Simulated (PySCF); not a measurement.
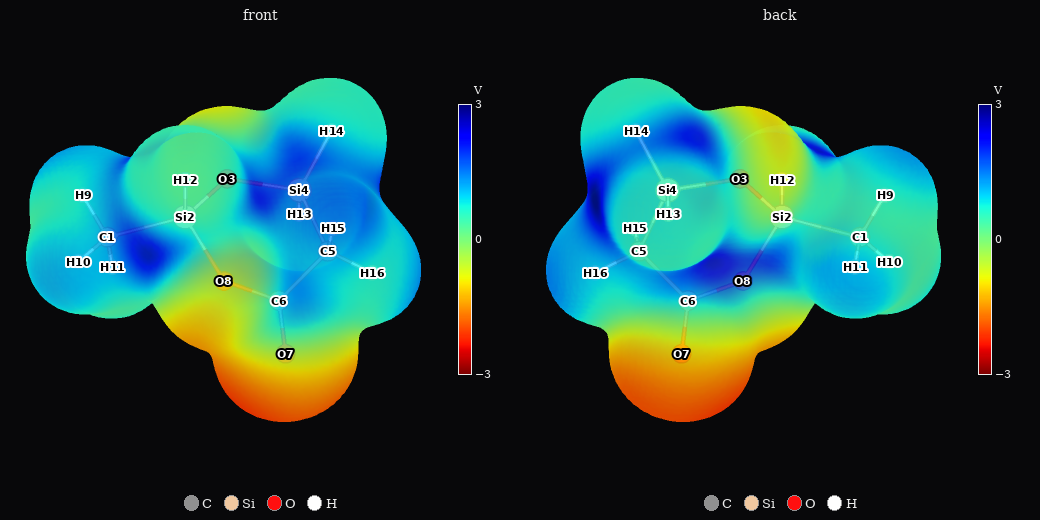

Figure. C3H8O3Si2. The electrostatic potential painted on the density surface at 0.004 e/bohr³, seen from the front and from behind; the colour scale runs from red (negative) to blue (positive).

Geometry: GFN2-xTB.

Computed with PBE0/pcSseg-1, SCF density, gas phase, non-relativistic in PySCF 2.14.0.

```xyz
16

C     2.6097   -0.6828    0.2206
Si    1.1211    0.4164    0.5744
O     0.0151   -0.4373    1.4340
Si   -1.5853   -0.5800    1.1849
C    -1.9257    0.6938   -0.2050
C    -0.8695    0.5282   -1.2437
O    -1.0627    0.1501   -2.3642
O     0.3818    0.8234   -0.8304
H     3.0597   -1.0315    1.1439
H     3.3655   -0.1311   -0.3280
H     2.3382   -1.5536   -0.3717
H     1.3492    1.6566    1.3036
H    -1.8359   -1.9490    0.7530
H    -2.2278   -0.1691    2.4272
H    -1.8393    1.6901    0.2274
H    -2.9017    0.5848   -0.6699
```

**Describe the electrostatic potential map.**

The most negative region (about −2.1 V, or −48 kcal/mol for a unit charge) lies over O7, the most positive (about +2.8 V, or +65 kcal/mol for a unit charge) over Si4. O7 is a likely acceptor of a hydrogen bond.

**How polar is the molecule by this calculation?**

Its dipole moment is 3.02 D.

The PBE0/pcSseg-1 NMR shielding run behind this (16 atoms in its input) took 72 s of wall time on one thread of Arm Neoverse N1, with a peak memory of 0.85 GiB. The host was shared with other jobs, which can slow a run.
